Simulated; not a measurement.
# RbLi3Rh: a trial structure relaxed

The task: take a trial cell of RbLi3Rh to zero force and stress.

Computed with an electronic-structure code (DFT PBE, scalar-relativistic, plane waves, PAW, unless a step's input says otherwise).

### 1 The structure to begin with

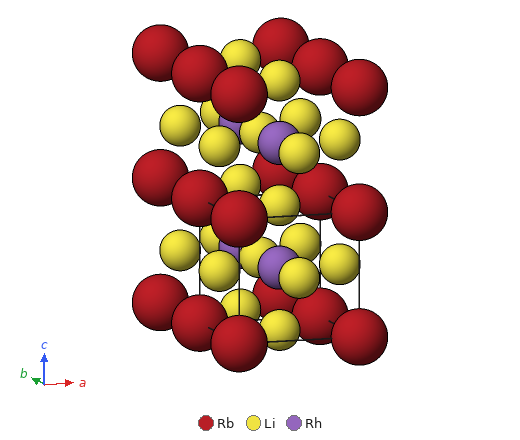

Start, viewed slightly off an axis; rubidium red, lithium yellow, rhodium purple. 1×2×2 cells are drawn. Atoms on the faces are drawn again on the opposite ones.

Structure file:

```xyz
5
Lattice="4.4469 0.0000 0.0000 0.0000 4.4469 0.0000 0.0000 0.0000 4.4469" Properties=species:S:1:pos:R:3 pbc="T T T"
Rb    0.0000    0.0000    0.0000
Li    0.0000    2.2234    2.2234
Li    2.2234    0.0000    2.2234
Li    2.2234    2.2234    0.0000
Rh    2.2234    2.2234    2.2234
```

The cell is invented: species swapped into a database cell of DyBRh3 (Pm-3m, No. 221), with Rb on the Dy sites, Rh on the B sites and Li on the Rh sites. Its size is a rough estimate.

### 2 Probe: one point on a coarse mesh

File input.yaml:

```yaml
crystal:
  lattice:
    - [4.44686171, 0.0, 0.0]
    - [0.0, 4.44686171, 0.0]
    - [0.0, 0.0, 4.44686171]
  atoms:
    - { symbol: Rb, position: [0.0, 0.0, 0.0] }
    - { symbol: Li, position: [0.0, 0.5, 0.5] }
    - { symbol: Li, position: [0.5, 0.0, 0.5] }
    - { symbol: Li, position: [0.5, 0.5, 0.0] }
    - { symbol: Rh, position: [0.5, 0.5, 0.5] }
basis:
  ecutwfc: 420
kpoints:
  mp_grid: { grid: [4, 4, 4] }
hamiltonian:
  xc: pbe
scf:
  occupations: { method: gaussian, width: 0.1 }
  lower_state_search: "off"
output:
  forces: true
  stress: true
  eigenvalues: true
```

Started as:

```sh
dft run input.yaml --threads 1 --pin off --max-ram 2048MiB --backend cpu --events-out ev --progress --plain --runs-dir out
```

What it wrote (excerpt; [...] marks lines left out):

```text
Warning: RAYON_NUM_THREADS=1 ignored (pool sized by the plan → 1); use --threads N
[...]
Pseudopotentials: kind: paw
Pseudopotential: Rb, paw, valence charge 9, recommended cutoff 420 eV (normal), Rb.paw
Pseudopotential: Li, paw, valence charge 3, recommended cutoff 420 eV (normal), Li.paw
Pseudopotential: Rh, paw, valence charge 17, recommended cutoff 420 eV (normal), Rh.paw
Functional definition: PBE
[...]
Crystal: 5 atoms, lattice volume = 87.935 Å³
Basis set: ecut = 420 eV, 1743 PW (Γ), exchange–correlation on 60×60×60 points (8 copies of the dense FFT grid, shifted against one another)
Bands: 23, of which v1, the nominal top of the filled ones, is band 18 counted from 1 (17 counted from 0)
Symmetry: 48 space group operations
[...]
SCF converged after 6 iterations
Free energy (F): -10282.202157 eV
[...]
E sigma→0 (E₀):  -10282.189279 eV
Entropy (-TS):   -0.025757 eV (-5.151 meV/atom)
Fermi energy:    7.555511 eV
[...]
--- Forces (eV/Å), atoms counted from 1 ---
  atom   1  Rb    -0.00000000     0.00000000     0.00000000
  atom   2  Li     0.00000000    -0.00000000    -0.00000000
  atom   3  Li     0.00000000    -0.00000000    -0.00000000
  atom   4  Li     0.00000000     0.00000000     0.00000000
  atom   5  Rh     0.00000000    -0.00000000     0.00000000
[...]
--- Stress (GPa, compression-positive) ---
       13.175908      -0.000000       0.000000
       -0.000000      13.175908       0.000000
        0.000000       0.000000      13.175908
  P = ⅓ Tr σ = 13.1759 GPa (131.759 kbar)
--- Band table (eV; the first three rows and the last of 10) ---
[... band rows left out ...]
[...]
```

It took 2.1 s on 1 thread of AMD EPYC 7R43 (Zen 3), shared host; peak memory 0.39 GiB.

The probe gives pressure 13.2 GPa, largest force 0.00 eV/Å, gap on this mesh none (metal). A guess like this is first relaxed loosely on the coarse mesh.

(Continued in part 2 of 3.)
